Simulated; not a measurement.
## Run report: CH$_{3}$AlO, single-point calculation

CH$_{3}$AlO, computed with B3LYP/def2-SVP, RKS.

The geometry was optimised with r2SCAN/def2-SVP.

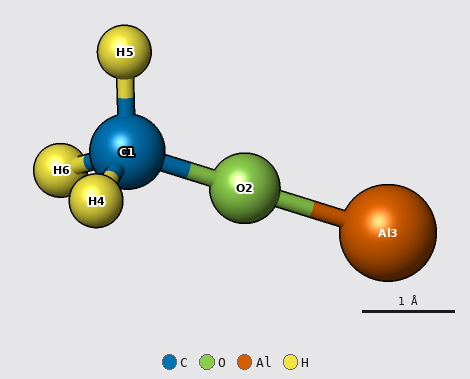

**Figure 1.** The structure (ball-and-stick view, seen at a tilt; atoms are numbered from 1 in the order of the input). Sticks mark near contacts. Bond lengths as drawn: Al–O 1.69 Å, C–H 1.11 Å and C–O 1.39 Å.

The input
```yaml
crystal:
  periodic: [false, false, false]
  atoms:
    - symbol: C
      position_ang: [0.311806, 1.378618, -0.720911]
    - symbol: O
      position_ang: [0.086688, 0.110037, -0.201862]
    - symbol: Al
      position_ang: [-0.187660, -1.435961, 0.430700]
    - symbol: H
      position_ang: [0.703875, 1.323405, -1.752741]
    - symbol: H
      position_ang: [-0.621255, 1.970376, -0.746326]
    - symbol: H
      position_ang: [1.046646, 1.934526, -0.110659]
basis:
  gaussian:
    orbitals: def2-SVP
hamiltonian:
  xc: {name: B3LYP}
```

Machine: 1 thread of Arm Neoverse V1, 24 GiB of memory available, shared host.

Launched with:
```bash
dft run job.yaml --threads 1 --pin off --max-ram 3480MiB --events-out events.jsonl --progress --plain --runs-dir runs
```

Log
```
Functional definition: B3LYP
  name "B3LYP"
  parameter a0 = 0.2
  parameter ax = 0.72
  parameter ac = 0.81
  exchange = (1 - a0 - ax)*slater_x + ax*b88_x + a0*exact_x
  correlation = (1 - ac)*vwn_rpa_c + ac*lyp_c
701 factors; their error is unknown
mean field evaluation 1: about -9720.3770 eV, gradient 5.4e1 eV
mean field evaluation 2: about -9660.2140 eV, gradient 1.6e2 eV
mean field evaluation 4: about -9726.3883 eV, gradient 9.3e0 eV
mean field evaluation 8: about -9726.5653 eV, gradient 2.2e-2 eV
mean field -9726.64740412 eV, -357.4476991430 hartree, gradient 5.6e-5 eV, S^2 0.000000; 0 other end points of the search recorded, 0 dependent functions left out
reference -9726.64760425 eV, -357.4477064975 hartree; 15, 15 occupied and 46, 46 virtual orbitals, 701 factors
Total energy: -9726.64760425 eV, -357.4477064975 hartree
```

Results in brief

| quantity | value |
| --- | --- |
| outcome | converged |
| total energy | −357.447706 hartree |
| basis functions | 61 |
| SCF solution under orbital rotations | stable |
| wall time | 1.1 s |
| peak memory | 0.099 GiB |
